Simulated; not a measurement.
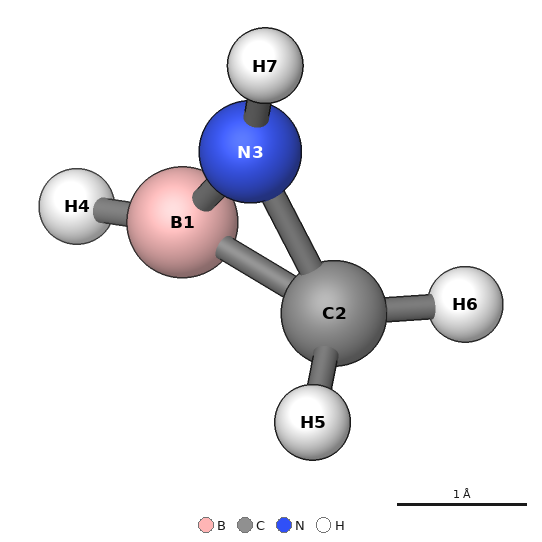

Atoms carry their numbers in the input. Computed geometry: PBE0-D4/def2-TZVP optimisation. No frequency run is at hand to confirm it as a minimum.

Which atoms are bonded, and how long are the bonds?

```
 bond  length (Å)
B1–C2       1.562
B1–N3       1.341
B1–H4       1.183
C2–N3       1.467
C2–H5       1.090
C2–H6       1.090
N3–H7       1.002
```

The PBE0-D4/def2-TZVP run behind this (7 atoms in its input) took 11 s on 2 threads of Arm Neoverse V1. The host was shared, so the time is rough. The program was a development build.
